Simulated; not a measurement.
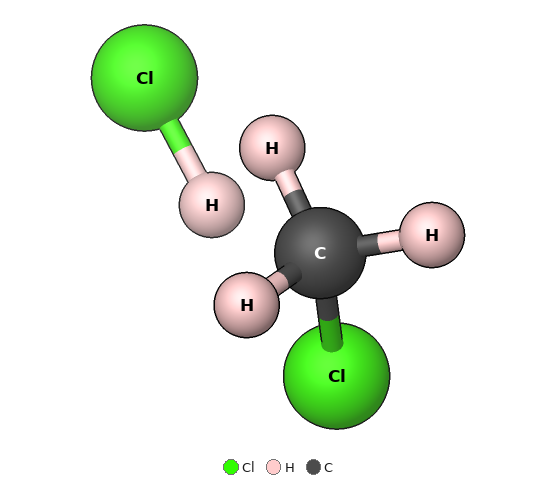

The geometry was computed by an optimisation with PBE-D4/def2-SVP. No frequency run is at hand to confirm it as a minimum. Properties computed with RKS PBE-D4/def2-SVP.

Computed properties:

The species is CH4Cl2 (`CCl.Cl`).
- dipole moment: 2.27 D
- dispersion correction: −10.0 kJ/mol

Run time: the run behind this (7 atoms in its input) took 8.5 s (wall time) on 2 threads (processor not recorded). The program was a development build.
